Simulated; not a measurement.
```sh
dft run in.yaml --threads 2 --pin off --events-out ev --progress --plain --max-ram 4352MiB
```

```yaml
crystal:
  periodic: [false, false, false]
  atoms:
    - {symbol: C, position_ang: [-0.643597, 0.919333, -0.718495]}
    - {symbol: N, position_ang: [-0.339801, 0.330056, 0.369333]}
    - {symbol: Al, position_ang: [0.891171, -1.171156, 0.504477]}
    - {symbol: H, position_ang: [-1.338458, 1.756763, -0.740306]}
    - {symbol: H, position_ang: [-0.198950, 0.579597, -1.652261]}
    - {symbol: H, position_ang: [-0.796052, 0.704003, 1.201123]}
    - {symbol: H, position_ang: [1.034702, -1.648008, 1.980288]}
    - {symbol: H, position_ang: [1.390975, -1.470599, -0.944157]}
basis:
  gaussian: {orbitals: def2-TZVPP}
total_charge: 1
correlation: {method: ccsd_t}
```

Describe the molecule in this file.

The species is CH5AlN(+). SMILES: `C=[NH+][AlH2]`. This geometry has Cs symmetry. All atoms lie on one plane. Coordination: 1 C trigonal planar; 1 N trigonal planar; 1 Al trigonal planar.

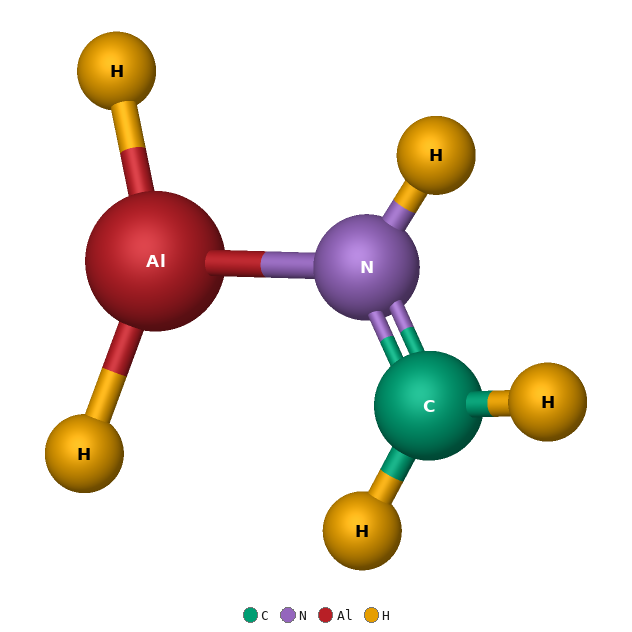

The CCSD(T)/def2-TZVPP run behind this (8 atoms in its input) took 22 s of wall time on 2 threads of Arm Neoverse V1. The host was shared with other jobs. The program was a development build.
